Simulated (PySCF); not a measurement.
C6H11FOSi

```xyz
20

F     0.5700   -1.5969   -1.3188
C    -0.1722   -0.8609   -0.4119
C    -1.5026   -0.4838   -1.0469
C    -2.3791    0.2418   -0.0315
C    -1.6030    1.2920    0.6997
C    -0.2831    1.3634    0.6944
C     0.6147    0.3887   -0.0164
O     1.6833    0.0801    0.8277
Si    3.1120   -0.6064    0.4761
H    -0.3064   -1.5035    0.4665
H    -1.3021    0.1678   -1.9000
H    -1.9959   -1.3843   -1.4153
H    -2.7800   -0.4701    0.6974
H    -3.2332    0.6987   -0.5363
H    -2.1842    2.0123    1.2575
H     0.2458    2.1266    1.2449
H     1.0058    0.8473   -0.9400
H     3.7671    0.1180   -0.6178
H     3.7507   -0.4073    1.7680
H     2.9872   -2.0129    0.0997
```

Geometry: GFN2-xTB.

Computed with PBE0/pcSseg-1, SCF density, gas phase, non-relativistic (PySCF).

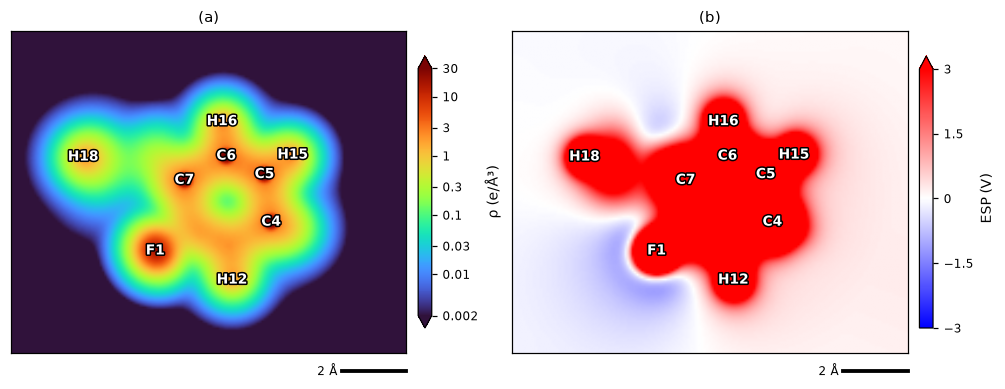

Figure 1. (a) total electron density; (b) molecular electrostatic potential on the plane of atoms C4, C5 and H15.

> Interpret the plot.

The section cuts through F, C and H sites.
C–C (1.32 Å): the density is about 2.3 e/Å³ at the midpoint.
C–H (1.08 Å): ρ is about 2 e/Å³ halfway.
C–C (1.50 Å): the density is about 1.7 e/Å³ at the midpoint.
In this plane, outside the dense part of the molecule, the potential is most negative (−1.1 V) near F1.

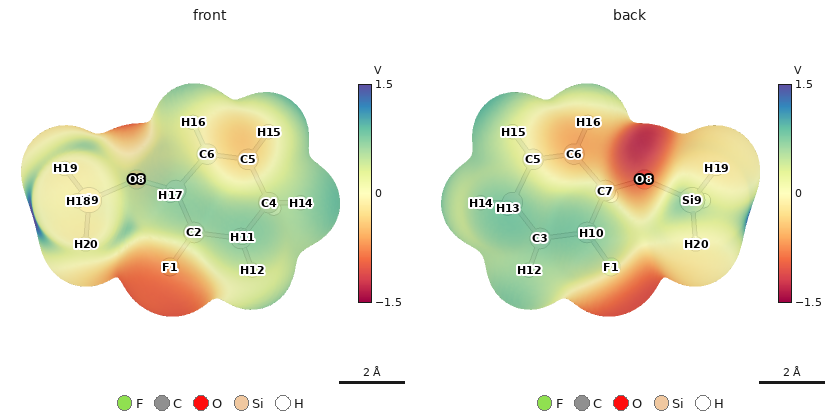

Figure 2. The molecular electrostatic potential painted on the density surface at 0.002 e/bohr³, seen from the front and from behind; the colour scale runs from red (negative) to blue (positive).

> Where is the surface potential most negative and most positive?

The most negative region (about −1.3 V) lies over O8, the most positive (about +1.4 V) over Si9. O8 is a likely acceptor of a hydrogen bond.

The PBE0/pcSseg-1 NMR shielding run behind this (20 atoms in its input) needed 1.7 min on one thread of Arm Neoverse N1, with a peak memory of 1 GiB. The host was shared, so the time is rough.
